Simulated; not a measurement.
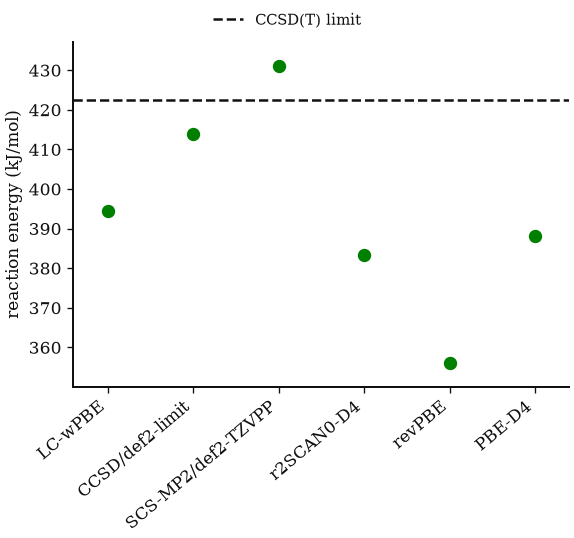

Electronic reaction energy of C₂H₇AlFN (C[N](C)[AlH][F]) → AlHF ([F][AlH]) [doublet] + C₂H₆N (C[N]C) [doublet] (SMILES in brackets) at several levels (functionals in def2-TZVPP unless a basis is named), isolated molecules at PBE0-D4 triple-zeta geometries, minima by their frequencies, no zero-point or thermal terms. The line is frozen-core CCSD(T) at the basis limit (MP2 extrapolated from triple and quadruple zeta, plus CCSD(T) less MP2 in a smaller set). No dispersion term is added to LC-wPBE and revPBE. The distance of SCS-MP2/def2-TZVPP to the limit includes basis error. The limit lies 9.7 kJ/mol from CCSD(T)/def2-TZVPP, so the line itself is uncertain by a part of that.

What range do the values span, the line included?

Answer. From 356.1 kJ/mol (revPBE) to 431.2 kJ/mol (SCS-MP2/def2-TZVPP).

What do zero-point energy and temperature add?

Answer. Zero-point change −19.6 kJ/mol; at 298.15 K and 1 bar the CCSD(T) limit plus thermal terms gives an enthalpy of reaction of 407.1 and a free energy of 352.0 kJ/mol (harmonic PBE0-D4 modes, ideal gas).

Note: one conformer of each flexible molecule.
